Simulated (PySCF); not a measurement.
## C7H13FO: NMR shielding calculation

- system: C7H13FO
- method: GIAO PBE0/6-31G* NMR shielding, non-relativistic, gas phase (PySCF 2.14.0)

The geometry comes from this level: GFN2-xTB. Figures and captions count atoms from 1; the log counts them from 0 in places.

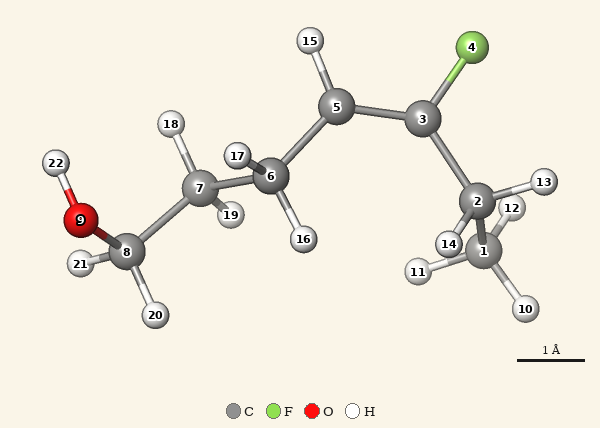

Figure 1. The structure as given in the input (ball-and-stick view, seen at a tilt; atoms are numbered from 1 in the order of the input).

Results in brief

| quantity | value |
| --- | --- |
| outcome | converged |
| total energy | −449.087172 hartree |
| HOMO | −6.47 eV |
| LUMO | 1.13 eV |
| dipole moment | 1.24 D |
| isotropic shielding, C | 38.9 to 180.1 ppm |
| isotropic shielding, F | 286.6 ppm |
| isotropic shielding, O | 300.5 ppm |
| isotropic shielding, H | 27.5 to 33.1 ppm |
| hardware | 1 CPU thread, shared host |
| wall time | 22 s |
| peak memory | 0.78 GiB |

Input file
```
{"job": {"xc": "PBE0", "basis": "6-31G*", "kind": "nmr", "pop": false}, "charge": 0, "multiplicity": 1}
C     -2.682369     1.135608    -0.137021
C     -2.437756    -0.206340     0.557460
C     -1.656387    -1.131002    -0.320025
F     -2.459215    -1.862136    -1.144890
C     -0.349368    -1.311980    -0.415777
C      0.697357    -0.592689     0.368257
C      1.622272     0.209469    -0.553696
C      2.790403     0.818981     0.223711
O      3.608753    -0.150800     0.831327
H     -3.282976     1.783718     0.496316
H     -1.737641     1.631131    -0.348210
H     -3.209742     0.983270    -1.075717
H     -3.397192    -0.678733     0.778589
H     -1.906612    -0.050402     1.496390
H      0.011314    -2.033650    -1.136476
H      0.246970     0.080893     1.096294
H      1.305804    -1.320793     0.912088
H      2.015019    -0.446606    -1.335807
H      1.062211     1.010086    -1.039174
H      2.416995     1.436156     1.044187
H      3.385214     1.456746    -0.447137
H      3.946536    -0.741542     0.148459
```

The first line tells a small driver script what to run in PySCF; the rest is the geometry in Å.

Launch command:
```bash
OMP_NUM_THREADS=1 python <driver script> task.json out
```

Output
```
coarse grid: 17840 points
cycle   1  E = -449.0235516270  dE =  1.002e+00  |g| = 7.962e-01  |ddm| = 4.060e+00
cycle   2  E = -448.9476947941  dE =  7.586e-02  |g| = 1.037e+00  |ddm| = 1.506e+00
cycle   3  E = -449.1498903588  dE = -2.022e-01  |g| = 1.024e-01  |ddm| = 9.040e-01
cycle   4  E = -449.1520952973  dE = -2.205e-03  |g| = 3.755e-02  |ddm| = 1.333e-01
cycle   5  E = -449.1524089071  dE = -3.136e-04  |g| = 1.374e-02  |ddm| = 4.341e-02
cycle   6  E = -449.1524514656  dE = -4.256e-05  |g| = 4.245e-03  |ddm| = 1.607e-02
cycle   7  E = -449.1524557511  dE = -4.286e-06  |g| = 8.129e-04  |ddm| = 4.444e-03
final grid: 171104 points
cycle   8  E = -449.0871398190  dE = -4.146e-05  |g| = 1.144e-02  |ddm| = 2.794e-02
cycle   9  E = -449.0871229925  dE =  1.683e-05  |g| = 1.491e-02  |ddm| = 2.318e-02
cycle  10  E = -449.0871710603  dE = -4.807e-05  |g| = 1.505e-03  |ddm| = 1.287e-02
cycle  11  E = -449.0871714918  dE = -4.315e-07  |g| = 2.328e-04  |ddm| = 1.501e-03
cycle  12  E = -449.0871715003  dE = -8.549e-09  |g| = 1.214e-04  |ddm| = 3.099e-04
cycle  13  E = -449.0871715038  dE = -3.483e-09  |g| = 3.775e-05  |ddm| = 1.430e-04
cycle  14  E = -449.0871715041  dE = -3.376e-10  |g| = 9.371e-06  |ddm| = 4.301e-05
```

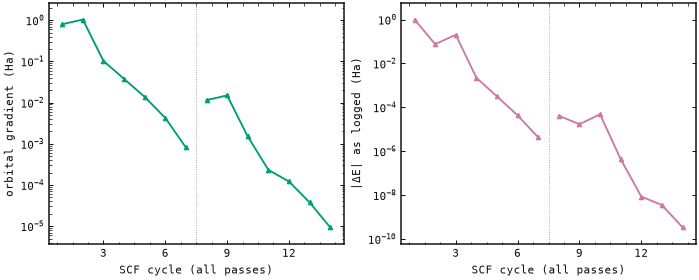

Figure 2. Convergence of the self-consistent field: orbital gradient and size of the energy change against the SCF cycle. The dotted line marks the change from a coarse to the final integration grid. The first 7 cycles use a coarse grid, the final grid takes over at cycle 8, and the field converges after 14 cycles in all.

```
converged SCF energy = -449.0871715041

GIAO shielding tensors (ppm)
atom      isotropic    diamagn.    paramagn.     s11        s22        s33       span
  0 C      180.143     247.851     -67.708    165.765    180.503    194.159     28.394
  1 C      171.153     248.833     -77.680    161.688    169.100    182.673     20.985
  2 C       38.884     247.407    -208.522    -50.439     81.034     86.059    136.498
  3 F      286.642     471.426    -184.785    215.884    308.218    335.823    119.939
  4 C       93.286     258.158    -164.871     12.948    109.011    157.901    144.953
  5 C      170.209     248.211     -78.002    155.714    175.811    179.103     23.389
  6 C      158.279     246.556     -88.277    146.877    152.396    175.565     28.688
  7 C      133.771     241.853    -108.081    107.631    128.967    164.716     57.085
  8 O      300.452     389.001     -88.549    247.591    280.950    372.815    125.224
  9 H       31.269      29.567       1.702     27.076     28.458     38.273     11.197
 10 H       31.395      31.166       0.228     26.631     31.528     36.025      9.394
 11 H       30.986      29.869       1.117     27.064     29.551     36.341      9.277
 12 H       30.331      29.212       1.119     26.414     28.798     35.782      9.369
 13 H       29.826      31.730      -1.905     26.140     29.810     33.527      7.388
 14 H       27.476      31.386      -3.910     24.496     27.523     30.408      5.912
 15 H       30.591      33.976      -3.386     25.878     30.806     35.087      9.209
 16 H       29.579      31.280      -1.701     24.172     30.313     34.251     10.079
 17 H       31.031      32.348      -1.317     26.981     30.897     35.215      8.234
 18 H       30.850      31.812      -0.962     26.722     31.066     34.763      8.041
 19 H       28.671      28.754      -0.083     24.405     28.954     32.653      8.247
 20 H       28.215      28.486      -0.271     22.942     28.527     33.176     10.234
 21 H       33.055      29.123       3.931     25.162     30.201     43.800     18.638
```

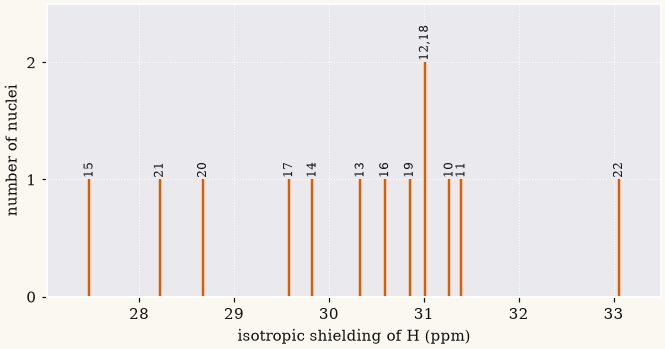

Figure 3. Isotropic shieldings of the hydrogen nuclei in this fixed geometry, labelled by atom number; shielding grows to the right, so chemical shift grows to the left. The least shielded is H15 (27.5 ppm), the most shielded H22 (33.1 ppm).

Hardware: one thread of Arm Neoverse V2. The machine was shared with other jobs.
